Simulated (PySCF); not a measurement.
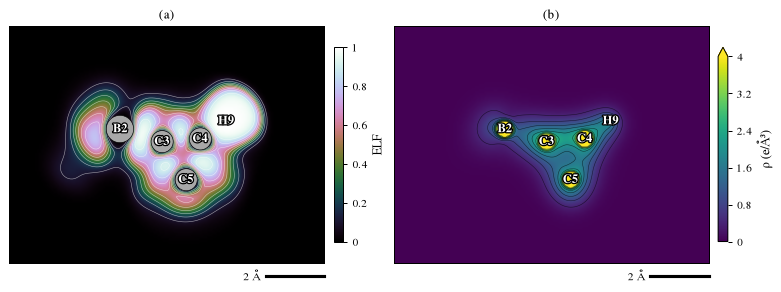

C₃H₆B₂ (SMILES BBC1=CC1). (a) ELF; (b) total electron density on the plane of atoms B2, C3 and C5. Grey discs cover the atomic cores in the ELF map.

Geometry: GFN2-xTB.

These are results of wB97X-D/def2-SVPD, SCF density, gas phase in PySCF, not measurements.

Input

```
{"job": {"kind": "uv", "xc": "wB97X-D", "basis": "def2-SVPD", "nstates": 8, "ntriplets": 3}, "charge": 0, "multiplicity": 1}
B      2.128366    -0.145086     0.502083
B      0.985963     0.587063    -0.400212
C     -0.433746     0.092722    -0.465979
C     -1.504173    -0.493362    -0.940448
C     -1.681798     0.026927     0.430145
H      2.305611     0.119514     1.631351
H      2.852170    -0.958458     0.065826
H      1.229581     1.554199    -1.028330
H     -1.952809    -1.082536    -1.700448
H     -2.223448     0.951732     0.599975
H     -1.700294    -0.650045     1.280073
```

Launched as:

```sh
OMP_NUM_THREADS=1 python probes_run.py task.json out
```

Interpret the plot.

The section cuts through B, C and H sites. C–C (1.31 Å): ρ is about 2.2 e/Å³ halfway; the ELF peaks at about 0.85 between the atoms: a short, multiple covalent bond. C–B (1.50 Å): the density is about 1.5 e/Å³ at the midpoint; the ELF peaks at about 0.95 between the atoms (localised, covalent bonding). C–H (1.06 Å): ρ at the midpoint is about 2 e/Å³; the ELF climbs to about 1 towards the hydrogen, as it does in any bond to H (an ordinary covalent bond to hydrogen). C–C (1.48 Å): ρ is about 1.6 e/Å³ halfway; the ELF peaks at about 0.85 between the atoms: a covalent bond.

Timing: the TDDFT wB97X-D/def2-SVPD run behind this (11 atoms in its input) needed 30 s of wall time on one thread of Arm Neoverse N1, with a peak memory of 0.6 GiB. The host was shared with other jobs.
